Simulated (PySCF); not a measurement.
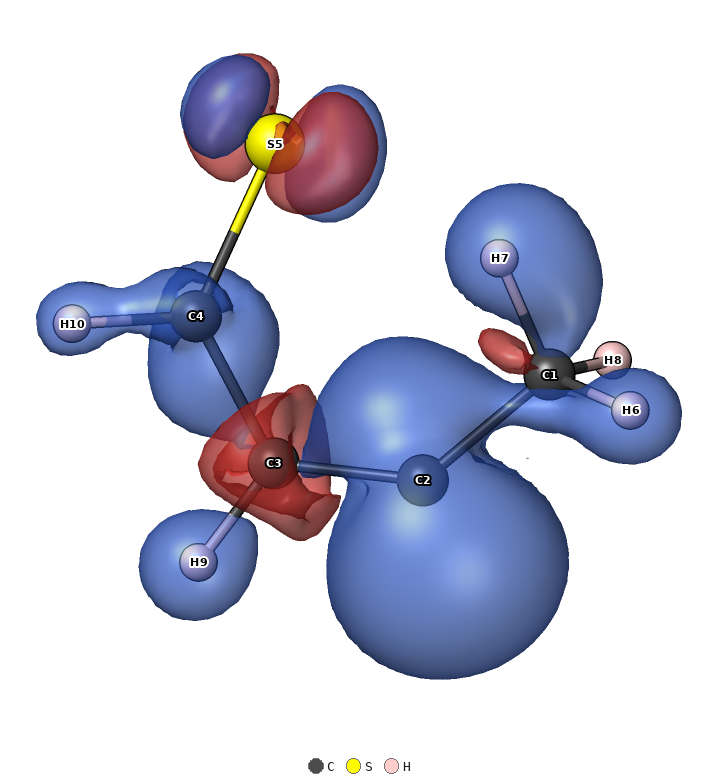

Figure 1: C$_{4}$H$_{5}$S (SMILES C/[C]=C\C=S) (doublet). Isosurfaces of the spin density (α minus β) at +0.015 (blue) and −0.015 e/Å³ (red), seen across its widest extent.

Geometry: GFN2-xTB.

Theory: UKS B3LYP, pcH-1 on C H S, non-relativistic, mean-field spin-orbit, GIAO (PySCF 2.14.0, density-fitted response routines).

```
atom    x (Å)    y (Å)    z (Å)
   C  -1.4903   0.2449   0.2467
   C  -0.3594   0.9444  -0.2841
   C   0.8813   0.5946  -0.5782
   C   1.4720  -0.6166  -0.0704
   S   0.7046  -1.9183   0.5633
   H  -2.0851   0.8560   0.9245
   H  -1.1057  -0.6585   0.7838
   H  -2.1285  -0.1231  -0.5572
   H   1.5671   1.2846  -1.0497
   H   2.5530  -0.6035  -0.0011
```

> Where is the unpaired spin?

The unpaired spin (1 electron) lies mostly on C2 (about 0.7) and C1 (about 0.1), in electrons by Hirshfeld's partition.

Timing: the PySCF run behind this (10 atoms in its input) needed 28 s on one thread of Arm Neoverse V1, with a peak memory of 0.7 GiB. The host was shared with other jobs, which can slow a run.
